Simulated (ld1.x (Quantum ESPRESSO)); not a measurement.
# Pt: related potentials compared

One potential is built and tested. Then a few of its settings are changed, to learn what that costs or gains.

Method: ld1.x (Quantum ESPRESSO) 7.5, PBEsol, scalar-relativistic.

**1. The design**

The settings as typed:

```json
{
  "element": "platinum (Pt, Z = 78)",
  "type": "PAW",
  "frozen core": "[Kr] 4d10",
  "valence charge": "32",
  "reference configuration": "4f14 5s2 5p6 5d9 6s0.5 6p0.5",
  "partial waves": "5s (bound): rcut 1.35, rcutus 1.60 bohr; 6s (bound): rcut 1.35, rcutus 1.60 bohr; 5p (bound): rcut 1.45, rcutus 1.85 bohr; 6p (bound): rcut 1.45, rcutus 1.85 bohr; 5d (bound): rcut 1.60, rcutus 2.20 bohr; 5d channel at 1.85 Ry: rcut 1.60, rcutus 2.20 bohr; 4f (bound): rcut 0.60, rcutus 0.65 bohr; 4f channel at -4.3 Ry: rcut 0.60, rcutus 0.65 bohr",
  "local potential": "all-electron potential smoothed inside 1.20 bohr (lloc = -2)",
  "core correction": "Bessel-smoothed model core inside 0.35 bohr",
  "augmentation charge": "BESSEL, radius 0.55 bohr"
}
```

The nodes and maxima of the atom's own shells, from an earlier all-electron run, set the scale for the radii.

All-electron outer shells of the reference configuration (PBEsol, scalar-relativistic, ld1.x):

| shell | level (eV) | outermost node (bohr) | outermost maximum (bohr) |
| --- | --- | --- | --- |
| 4p | -520.60 | 0.22 | 0.41 |
| 4d | -307.76 | 0.20 | 0.42 |
| 5s | -102.97 | 0.49 | 0.87 |
| 4f | -71.21 | – | 0.38 |
| 5p | -57.14 | 0.53 | 0.98 |
| 5d | -7.22 | 0.57 | 1.26 |
| 6s | -6.50 | 1.14 | 2.35 |
| 6p | -1.36 | 1.36 | 3.51 |

**2. The first potential**

Input file Pt.in:

```
 &input
   title='Pt', zed=78., rel=1, dft='PBESOL', iswitch=3,
   config='[Xe] 4f14 5d9 6s0.5 6p0.5',
   nld=4, rlderiv=2.40, eminld=-10.0, emaxld=5.0, deld=0.04
 /
 &inputp
   pseudotype=3, lpaw=.true., tm=.true., lloc=-2, rcloc=1.20,
   nlcc=.true., new_core_ps=.true., rcore=0.35,
   which_augfun='BESSEL', rmatch_augfun=0.55,
   file_pseudopw='Pt.UPF', file_wfcaegen='ae.wfc', file_wfcncgen='nc.wfc', file_beta='beta', file_chi='chi', file_wfcusgen='us.wfc'
 /
8
5S  1  0   2.00   0.00  1.35  1.60  0.0
6S  2  0   0.50   0.00  1.35  1.60  0.0
5P  2  1   6.00   0.00  1.45  1.85  0.0
6P  3  1   0.50   0.00  1.45  1.85  0.0
5D  3  2   9.00   0.00  1.60  2.20  0.0
5D  3  2   0.00   1.85  1.60  2.20  0.0
4F  4  3  14.00   0.00  0.60  0.65  0.0
4F  4  3   0.00  -4.30  0.60  0.65  0.0
 &test
   configts(1)='4f14 5s2 5p6 5d9 6s0.5 6p0.5'
 /
```

On the command line:

```
$ ld1.x < Pt.in > Pt.out
```

Output in Pt.out (without the banner and most projector matrices):

```text
     Program LD1 v.7.5
     --------------------------- All-electron run ----------------------------

     Pt
     scalar relativistic calculation

     atomic number is 78.00
     dft =PBESOL   lsd =0 sic =0 latt =0  beta=0.20 tr2=1.0E-14
     Exchange-correlation= PBESOL
                           (   1   4  10   8   0   0   0)
     mesh =1277 r(mesh) =  98.81913 a.u. xmin = -7.00 dx = 0.01250
     1 Ry =  13.60569312 eV, c = 137.03599908

     n l     nl                  e(Ry)          e(Ha)          e(eV)
     1 0     1S 1( 2.00)     -5763.2071     -2881.6036    -78412.4276
     2 0     2S 1( 2.00)     -1012.5203      -506.2601    -13776.0401
     2 1     2P 1( 6.00)      -877.5016      -438.7508    -11939.0181
     3 0     3S 1( 2.00)      -237.8795      -118.9397     -3236.5154
     3 1     3P 1( 6.00)      -198.5698       -99.2849     -2701.6803
     4 0     4S 1( 2.00)       -51.1536       -25.5768      -695.9799
     4 1     4P 1( 6.00)       -38.2634       -19.1317      -520.6004
     3 2     3D 1(10.00)      -155.9558       -77.9779     -2121.8867
     5 0     5S 1( 2.00)        -7.5682        -3.7841      -102.9709
     5 1     5P 1( 6.00)        -4.2000        -2.1000       -57.1441
     4 2     4D 1(10.00)       -22.6196       -11.3098      -307.7548
     4 3     4F 1(14.00)        -5.2342        -2.6171       -71.2145
     5 2     5D 1( 9.00)        -0.5307        -0.2654        -7.2205
     6 0     6S 1( 0.50)        -0.4776        -0.2388        -6.4983
     6 1     6P 1( 0.50)        -0.0996        -0.0498        -1.3548

     final scf error:  8.3E-15 reached in  34 iterations

     Etot =  -36816.548549 Ry,  -18408.274274 Ha, -500914.661401 eV

     Ekin =   41068.068608 Ry,   20534.034304 Ha,  558759.538630 eV
     Encl =  -91504.668559 Ry,  -45752.334279 Ha,-1244984.439729 eV
     Eh   =   14318.033206 Ry,    7159.016603 Ha,  194806.765926 eV
     Exc  =    -697.981804 Ry,    -348.990902 Ha,   -9496.526228 eV

     normalization and overlap integrals

     s(1S/1S) =  1.000000  <r> =   0.0171  <r2> =    0.0004  r(max) =   0.0106
     s(2S/2S) =  1.000000  <r> =   0.0724  <r2> =    0.0062  r(max) =   0.0612
     s(2P/2P) =  1.000000  <r> =   0.0652  <r2> =    0.0052  r(max) =   0.0507
     s(3S/3S) =  1.000000  <r> =   0.1871  <r2> =    0.0401  r(max) =   0.1726
     s(3P/3P) =  1.000000  <r> =   0.1882  <r2> =    0.0411  r(max) =   0.1726
     s(4S/4S) =  1.000000  <r> =   0.4151  <r2> =    0.1945  r(max) =   0.3890
     s(4P/4P) =  1.000000  <r> =   0.4420  <r2> =    0.2221  r(max) =   0.4089
     s(3D/3D) =  1.000000  <r> =   0.1705  <r2> =    0.0340  r(max) =   0.1396
     s(5S/5S) =  1.000000  <r> =   0.9522  <r2> =    1.0180  r(max) =   0.8657
     s(5P/5P) =  1.000000  <r> =   1.1045  <r2> =    1.3821  r(max) =   0.9810
     s(4D/4D) =  1.000000  <r> =   0.4683  <r2> =    0.2536  r(max) =   0.4193
     s(4F/4F) =  1.000000  <r> =   0.5162  <r2> =    0.3248  r(max) =   0.3842
     s(5D/5D) =  1.000000  <r> =   1.6830  <r2> =    3.4318  r(max) =   1.2596
     s(6S/6S) =  1.000000  <r> =   2.8678  <r2> =    9.4613  r(max) =   2.3532
     s(6P/6P) =  1.000000  <r> =   4.8130  <r2> =   27.9984  r(max) =   3.5106

     ------------------------ End of All-electron run ------------------------

     --------------------- Generating PAW atomic setup --------------------

      Generating local potential from pseudized AE potential:
      Matching radius rcloc =   1.2000
      Enforcing V''(0)=0 (lloc=-2)

      Local pseudo, rcloc= 1.213 Estimated cut-off energy=    21.65 Ry

      Computing core charge for nlcc:

       r > 0.35 : true rho core
      Core charge pseudized with two Bessel functions
      Integrated core pseudo-charge :  21.91
      Wfc-us  5S rcutus= 1.597  Estimated cut-off energy=    22.05 Ry
      Wfc-us  6S rcutus= 1.597  Estimated cut-off energy=    44.49 Ry
      Wfc-us  5P rcutus= 1.856  Estimated cut-off energy=    25.22 Ry
      Wfc-us  6P rcutus= 1.856  Estimated cut-off energy=    46.82 Ry
      Wfc-us  5D rcutus= 2.211  Estimated cut-off energy=    24.01 Ry
      Wfc-us  5D rcutus= 2.211  Estimated cut-off energy=    43.47 Ry
      Wfc-us  4F rcutus= 0.649  Estimated cut-off energy=   374.59 Ry
      Wfc-us  4F rcutus= 0.649  Estimated cut-off energy=   379.61 Ry

     Required augmentation: BESSEL   radius:    0.550000
     Suggested rho cutoff for augmentation: 507.38 Ry

     Estimated PAW energy =-1664.016492 Ryd

     The PAW screened D coefficients
    11.03469     6.21153     0.00000     0.00000     0.00000     0.00000
     0.00000     0.00000
     6.21153     2.88700     0.00000     0.00000     0.00000     0.00000
     0.00000     0.00000
     0.00000     0.00000     0.21974     1.43392     0.00000     0.00000
     0.00000     0.00000
     0.00000     0.00000     1.43392     0.57293     0.00000     0.00000
     0.00000     0.00000
     0.00000     0.00000     0.00000     0.00000    -0.14394     0.73613
     0.00000     0.00000
     0.00000     0.00000     0.00000     0.00000     0.73613    -0.00750
     0.00000     0.00000
     0.00000     0.00000     0.00000     0.00000     0.00000     0.00000
   -32.66467   -18.44859
     0.00000     0.00000     0.00000     0.00000     0.00000     0.00000
   -18.44859   -10.43555

     The PAW descreened D coefficients (US)
   -10.01956    -8.41050     0.00000     0.00000     0.00000     0.00000
     0.00000     0.00000
    -8.41050    -5.29804     0.00000     0.00000     0.00000     0.00000
     0.00000     0.00000
     0.00000     0.00000    11.17223    -6.14472     0.00000     0.00000
     0.00000     0.00000
     0.00000     0.00000    -6.14472    -4.79404     0.00000     0.00000
     0.00000     0.00000
     0.00000     0.00000     0.00000     0.00000    14.62798    -6.73147
     0.00000     0.00000
     0.00000     0.00000     0.00000     0.00000    -6.73147   -29.03832
     0.00000     0.00000
     0.00000     0.00000     0.00000     0.00000     0.00000     0.00000
   -20.51056   -11.43959
     0.00000     0.00000     0.00000     0.00000     0.00000     0.00000
   -11.43959    -6.37424

     ------------------- End of pseudopotential generation -------------------

     [... the all-electron block is printed once more ...]


     Computing logarithmic derivative in   2.39782
     Computing logarithmic derivative in   2.39782
     Computing the partial wave expansion
     R is outside the sphere for l=    0 j= 0.00
     R is outside the sphere for l=    0 j= 0.00
     R is outside the sphere for l=    1 j= 0.00
     R is outside the sphere for l=    1 j= 0.00
     R is outside the sphere for l=    2 j= 0.00
     R is outside the sphere for l=    2 j= 0.00
     R is outside the sphere for l=    3 j= 0.00
     R is outside the sphere for l=    3 j= 0.00

     ---------------------- Testing the pseudopotential ----------------------

     Pt
     scalar relativistic calculation

     atomic number is 78.00   valence charge is 32.00
     dft = SLA  PW   PSX  PSC   lsd =0 sic =0 latt =0  beta=0.20 tr2=1.0E-14
     mesh =1277 r(mesh) =  98.81913 xmin = -7.00 dx = 0.01250

     n l     nl             e AE (Ry)        e PS (Ry)    De AE-PS (Ry)
     4 3     4F   1(14.00)       -5.23417       -5.23436        0.00019
     1 0     5S   1( 2.00)       -7.56822       -7.56822        0.00000
     2 1     5P   1( 6.00)       -4.20001       -4.20008        0.00007
     3 2     5D   1( 9.00)       -0.53070       -0.53075        0.00005
     2 0     6S   1( 0.50)       -0.47761       -0.47759       -0.00002
     3 1     6P   1( 0.50)       -0.09957       -0.09956       -0.00001

     eps = 9.2E-16  iter = 14

     Etot =  -36816.548549 Ry,  -18408.274274 Ha, -500914.661401 eV
     Etotps = -1664.016530 Ry,    -832.008265 Ha,  -22640.098259 eV

     Ekin =    1739.091587 Ry,     869.545793 Ha,   23661.546445 eV
     Encl =   -3678.337792 Ry,   -1839.168896 Ha,  -50046.335199 eV
     Ehrt =     973.211004 Ry,     486.605502 Ha,   13241.210270 eV
     Ecxc =    -697.981329 Ry,    -348.990665 Ha,   -9496.519774 eV
     (Ecc =     -94.256250 Ry,     -47.128125 Ha,   -1282.421608 eV)

     ---------------------- End of pseudopotential test ----------------------
```

Run time: 12 s. Hardware: 1 thread, shared host. (Generation and the later configuration tests together.)

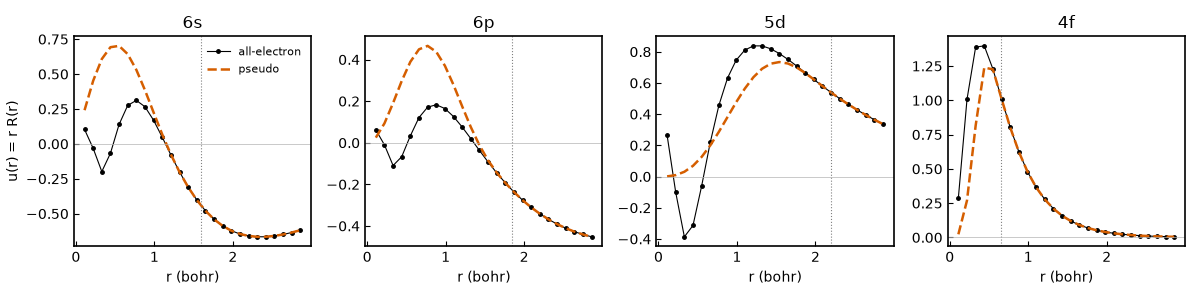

Bound waves of the atom and their pseudo partners (6s, 6p, 5d, 4f), with the matching radii dotted. The curves join 26 sampled radii, too few to resolve the innermost nodes.

**3. Configuration tests**

Input file Pt.test.in:

```
 &input
   title='Pt', zed=78., rel=1, dft='PBESOL', iswitch=2,
   config='[Xe] 4f14 5d9 6s0.5 6p0.5'
 /
 &test
   file_pseudo='Pt.UPF', nconf=8,
   configts(1)='4f14 5s2 5p6 5d9 6s0.5 6p0.5',
   configts(2)='4f14 5s2 5p6 5d9 6s1 6p0',
   configts(3)='4f14 5s2 5p6 5d9 6s0 6p0',
   configts(4)='4f14 5s2 5p6 5d8 6s0 6p0',
   configts(5)='4f14 5s2 5p5 5d9 6s1 6p0',
   configts(6)='4f14 5s2 5p6 5d9.5 6s0.5 6p0',
   configts(7)='4f14 5s2 5p6 5d6 6s0 6p0',
   configts(8)='4f14 5s2 5p6 5d9 6s0 6p1'
 /
```

On the command line:

```
$ ld1.x < Pt.test.in > Pt.test.out
```

Pt.test.out, the pseudopotential blocks, each with the warnings that came before it:

```text
     ---------------------- Testing the pseudopotential ----------------------

     Pt
     scalar relativistic calculation

     atomic number is 78.00   valence charge is 32.00
     dft =SLA  PW   PSX  PSC   lsd =0 sic =0 latt =0  beta=0.20 tr2=1.0E-14
     mesh =1277 r(mesh) =  98.81913 xmin = -7.00 dx = 0.01250

     n l     nl             e AE (Ry)        e PS (Ry)    De AE-PS (Ry)
     4 3     4F   1(14.00)       -5.23417       -5.23436        0.00019
     1 0     5S   1( 2.00)       -7.56822       -7.56822        0.00000
     2 1     5P   1( 6.00)       -4.20001       -4.20008        0.00007
     3 2     5D   1( 9.00)       -0.53070       -0.53075        0.00005
     2 0     6S   1( 0.50)       -0.47761       -0.47759       -0.00002
     3 1     6P   1( 0.50)       -0.09957       -0.09956       -0.00001

     eps = 4.6E-15  iter = 14

     Etot =  -36816.548549 Ry,  -18408.274274 Ha, -500914.661401 eV
     Etotps = -1664.016532 Ry,    -832.008266 Ha,  -22640.098280 eV

     Ekin =    1739.091583 Ry,     869.545792 Ha,   23661.546395 eV
     Encl =   -3678.337790 Ry,   -1839.168895 Ha,  -50046.335168 eV
     Ehrt =     973.211004 Ry,     486.605502 Ha,   13241.210265 eV
     Ecxc =    -697.981329 Ry,    -348.990665 Ha,   -9496.519772 eV
     (Ecc =     -94.256250 Ry,     -47.128125 Ha,   -1282.421608 eV)

     ---------------------- End of pseudopotential test ----------------------

     Warning: n=4, l=3 expected 0 nodes, found 1
     ---------------------- Testing the pseudopotential ----------------------

     Pt
     scalar relativistic calculation

     atomic number is 78.00   valence charge is 32.00
     dft =SLA  PW   PSX  PSC   lsd =0 sic =0 latt =0  beta=0.20 tr2=1.0E-14
     mesh =1277 r(mesh) =  98.81913 xmin = -7.00 dx = 0.01250

     n l     nl             e AE (Ry)        e PS (Ry)    De AE-PS (Ry)
     4 3     4F   1(14.00)       -5.15511       -5.18172        0.02661  !
     1 0     5S   1( 2.00)       -7.48810       -7.48978        0.00168
     2 1     5P   1( 6.00)       -4.11890       -4.12842        0.00952  !
     3 2     5D   1( 9.00)       -0.45326       -0.45890        0.00563  !
     2 0     6S   1( 1.00)       -0.41873       -0.41553       -0.00320
     3 1     6P   1( 0.00)       -0.05721       -0.05511       -0.00210

     eps = 8.4E-16  iter = 26

     Etot =  -36816.733069 Ry,  -18408.366534 Ha, -500917.171926 eV
     Etotps = -1664.200909 Ry,    -832.100454 Ha,  -22642.606861 eV
     dEtot_ae =      -0.184520 Ry
     dEtot_ps =      -0.184377 Ry,   Delta E=      -0.000143 Ry

     Ekin =    1737.991653 Ry,     868.995827 Ha,   23646.581087 eV
     Encl =   -3679.452889 Ry,   -1839.726445 Ha,  -50061.506871 eV
     Ehrt =     975.261778 Ry,     487.630889 Ha,   13269.112462 eV
     Ecxc =    -698.001451 Ry,    -349.000725 Ha,   -9496.793539 eV
     (Ecc =     -94.256250 Ry,     -47.128125 Ha,   -1282.421608 eV)

     ---------------------- End of pseudopotential test ----------------------

     ---------------------- Testing the pseudopotential ----------------------

     Pt
     scalar relativistic calculation

     atomic number is 78.00   valence charge is 32.00
     dft =SLA  PW   PSX  PSC   lsd =0 sic =0 latt =0  beta=0.20 tr2=1.0E-14
     mesh =1277 r(mesh) =  98.81913 xmin = -7.00 dx = 0.01250

     n l     nl             e AE (Ry)        e PS (Ry)    De AE-PS (Ry)
     4 3     4F   1(14.00)       -5.75705       -5.88249        0.12544  !
     1 0     5S   1( 2.00)       -8.09337       -8.10843        0.01506  !
     2 1     5P   1( 6.00)       -4.72801       -4.77695        0.04893  !
     3 2     5D   1( 9.00)       -1.05345       -1.08326        0.02981  !
     2 0     6S   1( 0.00)       -0.94766       -0.93862       -0.00904  !
     3 1     6P   1( 0.00)       -0.48245       -0.46326       -0.01918  !

     eps = 8.8E-15  iter = 29

     Etot =  -36816.055030 Ry,  -18408.027515 Ha, -500907.946740 eV
     Etotps = -1663.534576 Ry,    -831.767288 Ha,  -22633.540941 eV
     dEtot_ae =       0.493519 Ry
     dEtot_ps =       0.481956 Ry,   Delta E=       0.011563 Ry

     Ekin =    1732.495768 Ry,     866.247884 Ha,   23571.805755 eV
     Encl =   -3652.980652 Ry,   -1826.490326 Ha,  -49701.333738 eV
     Ehrt =     954.305646 Ry,     477.152823 Ha,   12983.989758 eV
     Ecxc =    -697.355337 Ry,    -348.677669 Ha,   -9488.002717 eV
     (Ecc =     -94.256250 Ry,     -47.128125 Ha,   -1282.421608 eV)

     ---------------------- End of pseudopotential test ----------------------
```

5 tests gave no usable energy difference (4f14 5s2 5p6 5d8 6s0 6p0; 4f14 5s2 5p5 5d9 6s1 6p0; 4f14 5s2 5p6 5d9.5 6s0.5 6p0; 4f14 5s2 5p6 5d6 6s0 6p0; others); the test run stopped with "negative rho".

The tests as a table, with energies relative to 4f14 5s2 5p6 5d9 6s0.5 6p0.5. A star marks tests that logged a warning. The frozen-core shift comes from a second all-electron run, not shown, with the core orbitals held at their reference shape; it is that run's ΔE less the relaxed one.

```tsv
valence configuration	charge	ΔE all-electron (eV)	error AE − PS (meV)	frozen-core shift (meV)
4f14 5s2 5p6 5d9 6s1 6p0 *	0	-2.511	-1.9	-0.8
4f14 5s2 5p6 5d9 6s0 6p0	+1	6.715	+157	+2.9
```

**4. Scattering by logarithmic derivatives**

Taken from the files of the generation run. The phase is arctan(r·u′/u) with u = r·R, unwrapped, with energies in Ry. A pole is an energy at which the radial function vanishes at the test radius. The pseudo phase is shifted by a multiple of π to meet the all-electron one at the reference energy. Levels narrower than the energy grid can be missing from the poles. n/a: a narrow level or a reset projector energy made the automatic matching unsafe. Left out: p, d, where the overlap operator is not positive , so their phases aren't trusted. The last column is the largest difference on the grid between −1 and +1 Ry.

| channel | radius (bohr) | reference (Ry) | poles AE | poles PS | window around the reference with phases within 0.05 rad (Ry) | largest difference near zero (rad) |
| --- | --- | --- | --- | --- | --- | --- |
| s | 2.40 | -0.48 | -7.54, 2.53 | -7.54, 2.49 | the whole range | 0.001 |
| f | 2.40 | -5.23 | 4.34 | 4.34 | n/a | n/a |

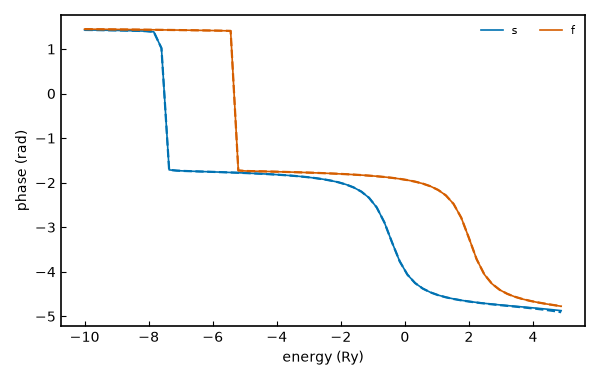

Phases by channel: all-electron solid, pseudo dashed.

**5. Plane-wave convergence, by spherical Bessel functions**

This step uses the generator's waves and projectors in a separate script. Basis: spherical Bessel functions vanishing at 20 bohr, q² up to the cutoff; potential fixed at the reference.

Even at 400 Ry an occupied level stays 7 mRy from its reference, so no cutoffs are read. The overlap operator is not positive in p, d (lowest eigenvalue -1.041), so the test is not defined there. The ghost test is not conclusive.

(Part 1 of 2 ends here.)
